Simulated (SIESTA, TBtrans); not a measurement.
# 21 atomic layers of ZnS(001), S-terminated, between Pd(100) leads (relaxed at zero bias, lead layers held): electron transport, part 3 of 3

Which level of theory is enough for the transmission of 21 atomic layers of ZnS(001), S-terminated, between Pd(100) leads (relaxed at zero bias, lead layers held)? The current runs along the third cell vector; the first and last atoms are layers of the leads.

SIESTA 5.4.2 and TBtrans 5.4.2; PBE, numerical atomic orbitals (DZP), PseudoDojo norm-conserving files converted to PSML; other levels are named step by step (the session's first sound run).

So far, conductance (G₀): step 5 (transmission at zero bias, case PBE, DZP, periodic) 4.3e-5. Also open channels of the lead: step 5 3.51.

In doubt: a PseudoDojo file used here is known to give poor structures and forces (step 7), which bears on pressures, cells, forces and phonons.

## 7. T(E) at 0 V, case basis SZP

This step: PBE, numerical atomic orbitals (SZP), PseudoDojo norm-conserving files converted to PSML; Hamiltonian of the periodic cell between leads' self-energies (TBtrans 5.4.2).

TBT.fdf reads:

```
TS.Voltage 0 eV
TBT.HS DEV.TSHS
%block TBT.k
  8 0 0 0.0
  0 8 0 0.0
  0 0 1 0.0
%endblock TBT.k
%block TBT.Contour.line
  from -1.02 eV to 1.02 eV
  delta 0.04 eV
  method mid-rule
%endblock TBT.Contour.line
TBT.T.Bulk true
TBT.DOS.Gf true
TBT.T.Eig 3
TBT.Elecs.Eta 0.0001 eV
%include DEV.fdf
```

The run is started by

```bash
$ OMP_NUM_THREADS=1 mpirun -n 4 tbtrans TBT.fdf > szp.tbt0.out
```

Output:

```text
[set-up: chosen lines alone; mixer, timer, moment and ruler lines and repeats of a warning are left out throughout]
                           *  WELCOME TO TBtrans  *
reinit: Reading from file TBT.fdf
reinit: System Label: DEV
tbt: Number of transport k-points = 34
tbt: Electronic temperature (reference)             =  300.0000 K
tbt: No applied bias
tbt:           >> Electrodes <<
tbt: >> Left
tbt:   Chemical shift                               =    0.000000 eV
tbt:   Electronic temperature                       =  300.000000 K
[...]
tbt:   Electronic temperature                       =  300.000000 K
tbt:   Electrode self-energy imaginary Eta          =  0.1000E-03 eV
ts:              >> TBtrans contour <<
 Left principal cell is perfect!
 Right principal cell is perfect!
Region (31): [A]-device
  [ 9 -- 39 ]
  [ 1 -- 8 ]
  [ 9 -- 14 ]
  [ 40 -- 47 ]
  [ 33 -- 39 ]
Region (7): [TRI] device region
tbt: [memory] sum of electrode and sparse: 9.029 MB
tbt: Estimated file size of DEV.TBT.nc: 3.798 MB
[...]
Currents (ensure entire Fermi function window):
Left -> Right, V [V] / I [A]:  0.00000     V /  0.00000     A
Left -> Right, V [V] / P [W]:  0.00000     V /  0.00000     W
```

It took 48 s on 4 MPI ranks of Arm Neoverse V2, shared host; peak memory 0.21 GiB.

Numbers from this step:

- transmission at the Fermi level: 9.17e-9
- conductance: 9.91e-9 G₀
- conductance per area: 4946330 S/m²
- thermopower: 36.20 μV/K

One spin. The transmission by energy, zero at the Fermi level:

| energy (eV) | transmission |
| --- | --- |
| -1.000 | 4.3e-7 |
| -0.840 | 1.5e-7 |
| -0.680 | 6.0e-8 |
| -0.520 | 3.1e-8 |
| -0.400 | 2.0e-8 |
| -0.240 | 1.7e-8 |
| -0.120 | 2.1e-8 |
| -0.080 | 1.8e-8 |
| 0.000 | 9.2e-9 |
| 0.080 | 7.7e-9 |
| 0.200 | 1.4e-8 |
| 0.240 | 6.7e-9 |
| 0.400 | 3.3e-9 |
| 0.520 | 3.1e-9 |
| 0.680 | 3.4e-9 |
| 0.840 | 4.2e-9 |
| 1.000 | 5.8e-9 |

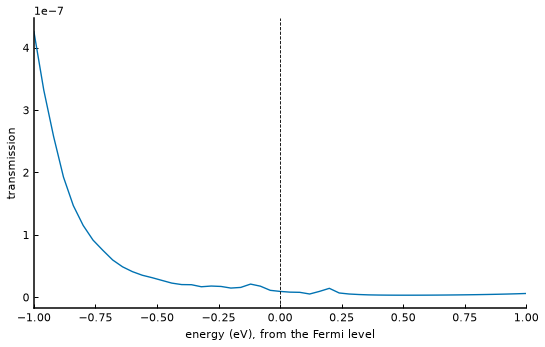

Transmission against energy.

The conductance is 9.9e-9 G0, 2.3e-4 times that of the case PBE, DZP, periodic. The largest eigenchannels at the Fermi level pass 8.6e-9 and 5.6e-10 (means over the transverse mesh). The thermopower is positive, since T(E) falls through the Fermi level. A single transverse k-point gives 41 % of T at the Fermi level, so the value hangs on the mesh. By hand: Mott's formula S = −(π²k²T/3e) d ln T/dE has the factor 7.33 µV/K × eV at 300 K; T(−0.05 eV) = 1.26e-8 and T(+0.05 eV) = 7.91e-9 give a slope of -4.62 per eV and S ≈ 33.8 µV/K, against 36.2 from the full integral. Per area that is a resistance of 2.0e5 Ω µm².

## 8. Levels compared

This step: transmission of one junction over levels of basis, functional and code, with cost (SIESTA post-processed).

The levels are set side by side. They share one geometry, unless a row names other leads, so they differ by the settings that each row names.

Times from shared hosts. Ladder, by row:

| level | program | T at E_F, sum over listed spins | conductance (G0) | r.m.s. of T(E) from the first row | core-minutes, all zero-bias steps |
| --- | --- | --- | --- | --- | --- |
| PBE, DZP, periodic | TBtrans | 4.20e-5 | 4.28e-5 | 0 | 111.2 |
| basis SZP | TBtrans | 9.17e-9 | 9.91e-9 | 0.004512 | 43.69 |

1e-10 stands for smaller values and for energies where a level's lead has no channel. Transmission against energy, zero at the Fermi level:

| energy (eV) | PBE, DZP, periodic | basis SZP |
| --- | --- | --- |
| -1.000 | 1.6e-5 | 4.3e-7 |
| -0.800 | 1.2e-5 | 1.1e-7 |
| -0.600 | 1.0e-5 | 4.1e-8 |
| -0.400 | 1.4e-5 | 2.0e-8 |
| -0.200 | 2.3e-5 | 1.5e-8 |
| -0.120 | 3.0e-5 | 2.1e-8 |
| 0.000 | 4.2e-5 | 9.2e-9 |
| 0.200 | 9.5e-5 | 1.4e-8 |
| 0.400 | 4.8e-4 | 3.3e-9 |
| 0.600 | 0.0100 | 3.2e-9 |
| 0.640 | 0.0153 | 3.3e-9 |
| 0.800 | 0.00669 | 4.0e-9 |
| 1.000 | 0.00913 | 5.8e-9 |

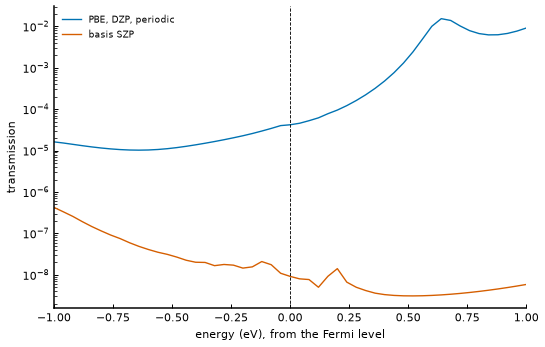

Transmission, plotted against energy.

## 9. What came out

```json
{
  "conductance, PBE, DZP, periodic": "4.3e-5 G₀",
  "conductance, basis SZP": "9.9e-9 G₀",
  "largest force component left on a free atom in the relaxation shown, at its settings": "0.0955 eV/Å"
}
```

**Reading.** The conductance is 4.3e-5 G0 by PBE, DZP, periodic and spans 9.9e-9 (basis SZP) to 4.3e-5 G0 (PBE, DZP, periodic) over the 2 levels of the ladder counted here; side tests aren't counted. So the choice decides the result. In the case PBE, DZP, periodic the junction passes 0.0012 % of what the lead's channels allow, which is tunnelling. Among rungs that give a conductance the cost spans 44 to 111 core-minutes on shared hosts, where costs within about 30 % count as alike and the number of cycles enters too; no other level comes within 10 % of the conductance by PBE, DZP, periodic. The transverse mesh and the energy step were not refined, so the conductance is not shown to be converged. The join to the bulk electrodes is poor in 1 of the transmission runs shown, as the density of states beside them shows, so differences of a few per cent between cases aren't significant. The barrier is strained to the lead's lattice, with one termination and registry; semilocal functionals give it too small a gap. Of the session's 8 records, 1 is not shown: repeated electrode runs and relaxations, cycles of the same form as earlier ones, some side tests of settings, or summaries that rest on unsound runs.

[Logs are printed without paths, hosts, clocks, repeated set-up lines and the standing remarks that a program may print on its own settings, such as how far it seeks lower states.]

[Hosts, paths, dates, database ids (printed as entryN), source tags and the programs' standing remarks are cut or masked in the printed files.]

[The hand estimate by Mott's formula is printed only where it lies within 25 % of the full integral.]
